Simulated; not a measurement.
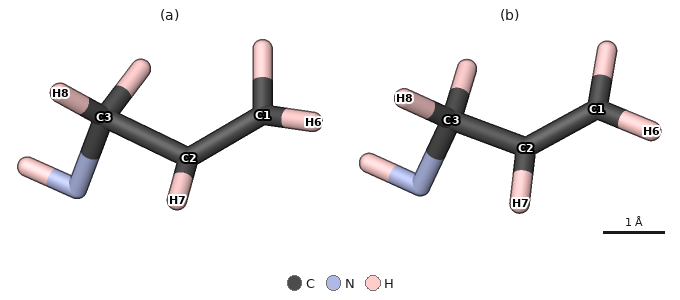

The structure of C3H6N (multiplicity 2) before (left) and after (right) a relaxation, at one scale.

Style: stick. Shown at a tilt.

Method: UKS B2PLYP/6-31G.

The input:
```yaml
crystal:
  periodic: [false, false, false]
  atoms:
    - {symbol: C, position_ang: [0.353983, 1.726960, 0.048337]}
    - {symbol: C, position_ang: [0.667337, 0.355660, 0.218099]}
    - {symbol: C, position_ang: [-0.433217, -0.856161, 0.088182]}
    - {symbol: N, position_ang: [0.450790, -1.854134, -0.691823]}
    - {symbol: H, position_ang: [-0.738343, 1.908401, -0.463973]}
    - {symbol: H, position_ang: [0.777488, 2.603027, 0.411134]}
    - {symbol: H, position_ang: [1.341461, 0.109462, 0.776789]}
    - {symbol: H, position_ang: [-0.948563, -1.254217, 0.852698]}
    - {symbol: H, position_ang: [-1.089920, -0.212037, -0.619291]}
    - {symbol: H, position_ang: [-0.171788, -2.582015, -0.791562]}
basis:
  gaussian: {orbitals: 6-31G}
magnetization: {spin_polarized: true, initial_magnetization: 1}
hamiltonian: {xc: {name: B2PLYP}}
relax: {f_tol: 0.0001, max_steps: 3}
```

Command:
```bash
dft run in.yaml --threads 4 --pin off --events-out ev --progress --plain --max-ram 10444MiB
```

Question: Describe what moved and what it gained.

Answer: The relaxation stopped without meeting its thresholds, so the last structure isn't shown to be converged. The input was poor on purpose: steps. The largest move after the best rigid fit is that of H9, 0.27 Å. Largest moves by element: H 0.27 Å, C 0.21 Å, N 0.08 Å. Near-neighbour distances that change, for instance: C2–H7 0.910 → 1.074 Å, C2–C3 1.642 → 1.505 Å, C1–H5 1.220 → 1.102 Å, C3–N4 1.545 → 1.449 Å. Bond angles that change, for instance: C2–C3–H9 91.0° → 110.5°, C2–C3–H8 125.2° → 112.1°, C2–C3–N4 97.7° → 109.6°. After 2 geometry steps the energy has fallen by 64.1 kcal/mol. The largest force component goes from 10 to 1.1 eV/Å.

The run behind this (10 atoms in its input) lasted 4.6 s of wall time on 4 threads of Intel Xeon Platinum 8488C. The host was shared, so the time is rough. The program was a development build.
